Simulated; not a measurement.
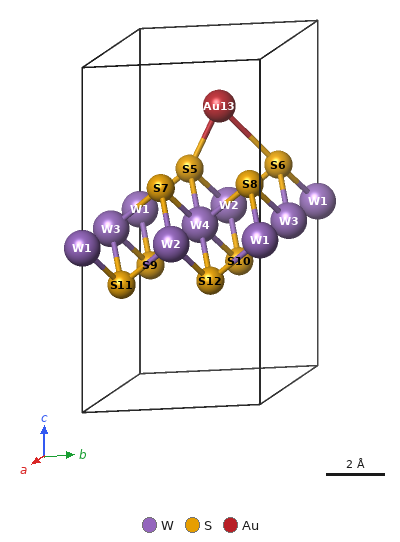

Figure 1. The structure as given in the input (ball-and-stick view of the cell of the calculation, with the vacuum cut short, seen slightly off an axis; atoms are numbered from 1 in the order of the input). An atom can appear more than once, as a periodic image.

# W4AuS8: one change and its effect

System: W4AuS8 (slab, 13 atoms in the cell).
Method of the first run: DFT PBE+D3(BJ), scalar-relativistic, plane waves, PAW, PAW set soft_1, spin-polarised.

Text and figures count atoms from 1; the logs count them from 0 in places.

**Input, the first run**
```yaml
crystal:
  lattice:
    - [6.3373524316, 1.0e-10, 0.0]
    - [-3.1686762158, 5.4883081985, 0.0]
    - [0.0, 0.0, 20.1857338717]
  atoms:
    - { symbol: W, position: [0.0, 0.0, 0.27707028] }
    - { symbol: W, position: [0.0, 0.5, 0.27707028] }
    - { symbol: W, position: [0.5, 0.0, 0.27707028] }
    - { symbol: W, position: [0.5, 0.5, 0.27707028] }
    - { symbol: S, position: [0.1666666667, 0.3333333333, 0.3559808089] }
    - { symbol: S, position: [0.1666666667, 0.8333333333, 0.3559808089] }
    - { symbol: S, position: [0.6666666667, 0.3333333333, 0.3559808089] }
    - { symbol: S, position: [0.6666666667, 0.8333333333, 0.3559808089] }
    - { symbol: S, position: [0.3333333333, 0.1666666667, 0.1981597511] }
    - { symbol: S, position: [0.3333333333, 0.6666666667, 0.1981597511] }
    - { symbol: S, position: [0.8333333333, 0.1666666667, 0.1981597511] }
    - { symbol: S, position: [0.8333333333, 0.6666666667, 0.1981597511] }
    - { symbol: Au, position: [0.1666666667, 0.5, 0.464968672], spin: 1.0 }
basis:
  ecutwfc: 420
kpoints:
  mp_grid: { grid: [6, 6, 1] }
hamiltonian:
  xc: pbe
  pseudopotentials: { kind: paw, paw: { folder: soft_1 } }
  dispersion: d3bj
scf:
  occupations: { method: gaussian, width: 0.1 }
output:
  forces: true
  eigenvalues: true
  populations: true
magnetization:
  spin_polarized: true
efield:
  axis: 3
  dipole_correction: true
  ramp_width: 0.04
```

Command:
```bash
dft run input.yaml --threads 2 --pin off --max-ram 6144MiB --backend cpu --events-out ev --progress --plain --runs-dir out
```

Hardware: 2 threads of Intel Xeon (Granite Rapids), 32 GiB of memory available, shared host.

**Output, shortened to warnings, some set-up lines, iterations and results (the first run)**
```
WARN: the starting moments were not kept: the SCF closed with an absolute magnetisation of 3.2e-5 μB, where they sum to 1 μB in size (1 site). That is at most 0.1 of that sum. Measured as dr2_m measures the in/out step, that magnetisation stands 4.2e-11 eV from none, at or under the dr2_threshold of 1.0e-7 eV: it is no larger than a step whose dr2_m would equal this threshold. The system may hold …
Basis set: ecut = 420 eV, 13771 PW (Γ), exchange–correlation on 90×90×270 points (8 copies of the dense FFT grid, shifted against one another)
Symmetry: 1 space group operations
k-points: 20 of 36 (time reversal used)
Initial density: superposition of atomic densities (neutral atoms: chi_scale 0, normalization atom)
[...]
SCF iter   1: F=—  HF=-61921.849043 eV  |F-HF|=—  |Δ(HF+E_count)|=         —  Δρ=1.83e-2 (↑1.83e-2 ↓1.39e-2)  dr2=1.06e1  dr2_m=4.67e-1  M=0.155 μB ∫|m|=0.202 μB  β_m=0.30  …
SCF iter   2: F=—  HF=-61920.661459 eV  |F-HF|=—  |Δ(HF+E_count)|=    1.19e0  Δρ=1.32e-2 (↑1.32e-2 ↓9.75e-3)  dr2=5.43e0  dr2_m=2.60e-1  M=0.118 μB ∫|m|=0.151 μB  β_m=0.30  …
SCF iter   3: F=—  HF=-61919.908059 eV  |F-HF|=—  |Δ(HF+E_count)|=   7.53e-1  Δρ=6.68e-3 (↑6.68e-3 ↓5.55e-3)  dr2=8.22e-1  dr2_m=1.42e-1  M=0.105 μB ∫|m|=0.123 μB  β_m=0.30  …
SCF iter   4: F=—  HF=-61919.840231 eV  |F-HF|=—  |Δ(HF+E_count)|=   6.78e-2  Δρ=4.32e-3 (↑4.32e-3 ↓4.10e-3)  dr2=2.89e-1  dr2_m=7.62e-2  M=0.083 μB ∫|m|=0.097 μB  β_m=0.30  …
SCF iter   5: F=—  HF=-61919.803399 eV  |F-HF|=—  |Δ(HF+E_count)|=   3.68e-2  Δρ=2.79e-3 (↑2.53e-3 ↓2.79e-3)  dr2=3.91e-2  dr2_m=4.02e-2  M=0.070 μB ∫|m|=0.083 μB  β_m=0.30  …
[... 9 lines ...]
SCF iter  15: F=—  HF=-61919.813679 eV  |F-HF|=—  |Δ(HF+E_count)|=   2.68e-8  Δρ=6.81e-7 (↑6.40e-7 ↓6.81e-7)  dr2=7.54e-9  dr2_m=1.83e-9  M=0.000 μB ∫|m|=0.000 μB  β_m=0.83  …
SCF iter  16: F=—  HF=-61919.813679 eV  |F-HF|=—  |Δ(HF+E_count)|=   1.08e-8  Δρ=3.49e-7 (↑3.45e-7 ↓3.49e-7)  dr2=2.77e-9  dr2_m=5.07e-10  M=0.000 μB ∫|m|=0.000 μB  β_m=0.82  …
SCF iter  17: F=—  HF=-61919.813679 eV  |F-HF|=—  |Δ(HF+E_count)|=   1.04e-9  Δρ=1.85e-7 (↑1.85e-7 ↓1.80e-7)  dr2=4.67e-10  dr2_m=1.69e-10  M=0.000 μB ∫|m|=0.000 μB  β_m=0.90 …
SCF iter  18: F=-61919.813679 eV  HF=-61919.813679 eV  |F-HF|=8.00e-11  |Δ(HF+E_count)|=   1.06e-9  Δρ=7.84e-8 (↑7.84e-8 ↓6.35e-8)  dr2=9.96e-11  dr2_m=2.22e-11  M=-0.000 μB …
SCF 1 converged in 18 iterations: F = -61919.813679 eV  dr2 = 9.96e-11
WARN: the starting moments were not kept: the SCF closed with an absolute magnetisation of 3.2e-5 μB, where they sum to 1 μB in size (1 site). That is at most 0.1 of that sum. Measured as dr2_m measures the in/out step, that magnetisation stands 4.2e-11 eV from none, at or under the dr2_threshold …
SCF converged after 18 iterations
Magnetization: -0.0000 μB (61.5000 up, 61.5000 down)
Absolute magnetization: 0.0000 μB (∫|ρ↑−ρ↓|, with the PAW one-centre terms)
Spin contamination: 0.0000 ħ² per cell (⟨S²⟩ above its minimum at these occupations)
Per-site moments (μB) at R_I (Å): [(5.054807181905662e-6, 1.000604728069906), (-4.138446863044957e-6, 1.0006047280699062), (3.3177012305625074e-6, 1.000604728069906), (-2.812554094317313e-6, 1.0006047280699062), (-1.6415852876220248e-7, 1.000604728069906), (8.299749110008148e-8, …
Free energy (F): -61919.813679 eV
Harris-Foulkes:  -61919.813679 eV  (|F-HF|=8.00e-11)
[...]
```

The input of the second run differs as follows (lines with − go, lines with + come):
```diff
-    - { symbol: Au, position: [0.1666666667, 0.5, 0.464968672], spin: 1.0 }
+    - { symbol: Au, position: [0.1666666667, 0.3333333333, 0.464968672], spin: 1.0 }
```

Predict how the results change.

With the same functional and potentials, the second run lies 4.0 meV per atom higher. The largest force goes from 0.635 to 1.547 eV/Å. The work function goes from 4.91 to 4.52 eV. The number of SCF iterations is the same. The irreducible k-points go from 20 to 7. On the same kind of shared host the second run took about 0.37 times as long.

**Output, shortened to warnings, some set-up lines, iterations and results (the second run)**
```
WARN: the starting moments were not kept: the SCF closed with an absolute magnetisation of 4.2e-5 μB, where they sum to 1 μB in size (1 site). That is at most 0.1 of that sum. Measured as dr2_m measures the in/out step, that magnetisation stands 6.8e-11 eV from none, at or under the dr2_threshold of 1.0e-7 eV: it is no larger than a step whose dr2_m would equal this threshold. The system may hold …
Basis set: ecut = 420 eV, 13771 PW (Γ), exchange–correlation on 90×90×270 points (8 copies of the dense FFT grid, shifted against one another)
Symmetry: 6 space group operations
k-points: 7 of 36 (time reversal used)
Initial density: superposition of atomic densities (neutral atoms: chi_scale 0, normalization atom)
[...]
SCF iter   1: F=—  HF=-61922.278717 eV  |F-HF|=—  |Δ(HF+E_count)|=         —  Δρ=1.98e-2 (↑1.98e-2 ↓1.40e-2)  dr2=1.31e1  dr2_m=4.74e-1  M=0.094 μB ∫|m|=0.189 μB  β_m=0.30  …
SCF iter   2: F=—  HF=-61920.785544 eV  |F-HF|=—  |Δ(HF+E_count)|=    1.49e0  Δρ=1.39e-2 (↑1.39e-2 ↓9.59e-3)  dr2=6.11e0  dr2_m=2.64e-1  M=0.075 μB ∫|m|=0.138 μB  β_m=0.30  …
SCF iter   3: F=—  HF=-61919.843964 eV  |F-HF|=—  |Δ(HF+E_count)|=   9.42e-1  Δρ=6.45e-3 (↑6.45e-3 ↓5.55e-3)  dr2=9.62e-1  dr2_m=1.40e-1  M=0.101 μB ∫|m|=0.128 μB  β_m=0.30  …
SCF iter   4: F=—  HF=-61919.779126 eV  |F-HF|=—  |Δ(HF+E_count)|=   6.48e-2  Δρ=4.56e-3 (↑4.56e-3 ↓4.32e-3)  dr2=3.40e-1  dr2_m=7.44e-2  M=0.082 μB ∫|m|=0.106 μB  β_m=0.30  …
SCF iter   5: F=—  HF=-61919.754735 eV  |F-HF|=—  |Δ(HF+E_count)|=   2.44e-2  Δρ=2.98e-3 (↑2.49e-3 ↓2.98e-3)  dr2=7.25e-2  dr2_m=3.91e-2  M=0.077 μB ∫|m|=0.095 μB  β_m=0.30  …
[... 9 lines ...]
SCF iter  15: F=—  HF=-61919.761831 eV  |F-HF|=—  |Δ(HF+E_count)|=   8.05e-7  Δρ=2.32e-6 (↑1.75e-6 ↓2.32e-6)  dr2=1.13e-7  dr2_m=1.50e-8  M=0.001 μB ∫|m|=0.001 μB  β_m=0.88  …
SCF iter  16: F=—  HF=-61919.761831 eV  |F-HF|=—  |Δ(HF+E_count)|=   7.80e-8  Δρ=7.26e-7 (↑7.26e-7 ↓7.14e-7)  dr2=1.31e-8  dr2_m=1.72e-9  M=0.000 μB ∫|m|=0.000 μB  β_m=0.79  …
SCF iter  17: F=—  HF=-61919.761831 eV  |F-HF|=—  |Δ(HF+E_count)|=   2.01e-8  Δρ=2.53e-7 (↑2.53e-7 ↓2.06e-7)  dr2=1.71e-9  dr2_m=1.65e-10  M=0.000 μB ∫|m|=0.000 μB  β_m=0.73  …
SCF iter  18: F=-61919.761831 eV  HF=-61919.761831 eV  |F-HF|=6.55e-11  |Δ(HF+E_count)|=   2.24e-9  Δρ=1.14e-7 (↑1.14e-7 ↓9.49e-8)  dr2=3.15e-10  dr2_m=4.48e-11  M=-0.000 μB …
SCF 1 converged in 18 iterations: F = -61919.761831 eV  dr2 = 3.15e-10
WARN: the starting moments were not kept: the SCF closed with an absolute magnetisation of 4.2e-5 μB, where they sum to 1 μB in size (1 site). That is at most 0.1 of that sum. Measured as dr2_m measures the in/out step, that magnetisation stands 6.8e-11 eV from none, at or under the dr2_threshold …
SCF converged after 18 iterations
Magnetization: -0.0000 μB (61.5000 up, 61.5000 down)
Absolute magnetization: 0.0000 μB (∫|ρ↑−ρ↓|, with the PAW one-centre terms)
Spin contamination: 0.0000 ħ² per cell (⟨S²⟩ above its minimum at these occupations)
Per-site moments (μB) at R_I (Å): [(-3.009010025255877e-6, 1.0006047281242632), (-3.0090100251212453e-6, 1.0006047281242632), (7.642795190404427e-6, 1.0006047281242632), (-3.0090100250395714e-6, 1.0006047281242632), (-6.539204337924654e-7, 0.9074999999100227), (1.7010218988501295e-7, …
Free energy (F): -61919.761831 eV
Harris-Foulkes:  -61919.761831 eV  (|F-HF|=6.55e-11)
[...]
```

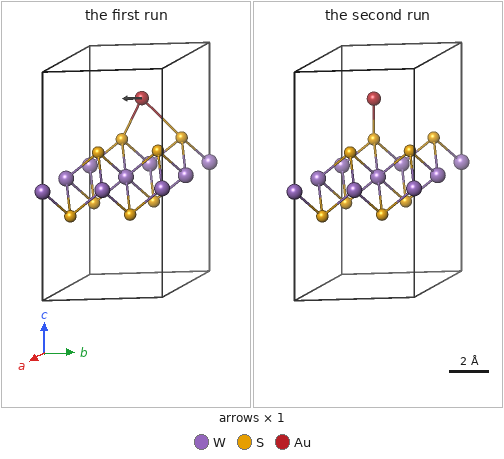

Figure 2. The two input geometries at one scale (ball-and-stick view of the cell of the calculation, with the vacuum cut short, seen slightly off an axis). The black arrows on the first give the shifts of the atoms relative to the cell, at true length. The largest move is that of the Au atom, 1.06 Å. S and W stay in place. The cell doesn't change. Among the contacts that change: Au–S 3.050 → 3.858 Å, Au–S 2.440 → 2.200 Å.

**The two runs side by side**

| quantity | the first run | the second run |
| --- | --- | --- |
| outcome | converged | converged |
| free energy per atom (eV) | −4763.0626 | −4763.0586 |
| energy per atom, smearing taken to zero (eV) | −4763.0610 | −4763.0569 |
| gap on the mesh (eV) | 0.00 | 0.00 |
| net moment of the cell (μB) | 0.00 | 0.00 |
| absolute moment of the cell (μB) | 0.00 | 0.00 |
| work function (eV) | 4.91 | 4.52 |
| largest force (eV/Å) | 0.635 | 1.547 |
| SCF iterations | 18 | 18 |
| irreducible k-points | 20 | 7 |
| plane waves at Γ | 13771 | 13771 |
| wall time (shared host) | 1.8 min | 41 s |

For both runs: Warnings: some starting moments were not kept. Spin–orbit coupling is left out, which matters for Au and W.
